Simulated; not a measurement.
# Loss of H2: C2H5ClSn → C2H3ClSn + H2

Species: C2H5ClSn `C=[CH][SnH2][Cl]`, singlet; C2H3ClSn `C#[C][SnH2][Cl]`, singlet; H2 (hydrogen), singlet. 

Shapes, held fixed at every level: PBE0-D4/def2-TZVP. Flexible molecules stand in one conformer, not always the lowest. Programs: an electronic-structure code. Electronic energies: no zero-point or thermal term.

```tsv
level	kind	ΔE (kJ/mol)	less CCSD(T)/def2-TZVPP	core time (sum over the molecules)
BHLYP-D4/def2-TZVPP	global hybrid	+195.6	+20.1	20 s
r2SCAN0-D4/def2-TZVPP	global hybrid	+201.8	+26.3	26 s
wB97M-V/def2-TZVPP	range-separated hybrid	+185.6	+10.1	64 s
wB97X-V/def2-TZVPP	range-separated hybrid	+193.8	+18.3	58 s
MP2/def2-TZVPP	perturbation theory	+168.0	-7.5	–
CCSD/def2-TZVPP	coupled cluster or CI	+178.5	+3.0	–
CCSD(T)/def2-TZVPP	coupled cluster or CI	+175.5	0.0	4.4 min
```

The highest level, CCSD(T)/def2-TZVPP, gives ΔE = +175.5 kJ/mol; the levels span +168.0 to +201.8. The column of differences is taken from that level and isn't an error. No measured value is set beside it here. For atoms past krypton def2 sets carry core potentials with scalar relativity. Correlated rows may include outer-core shells of Sn, which these sets cover unevenly. Core time is wall time times threads, on shared x86 and Arm servers, and rough.

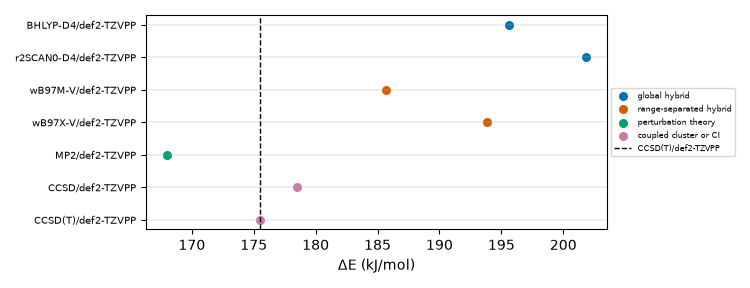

The values of the table, level by level.

Timing: 17 timed runs behind this (inputs of 2 to 9 atoms) took 0.1 to 77 s of wall time each (median 4.1 s), on 2 to 4 threads of Intel Xeon Platinum 8488C (where recorded), plus one NVIDIA H100 GPU for one of the runs. Some hosts and some GPUs were shared with other jobs. The program was a development build.
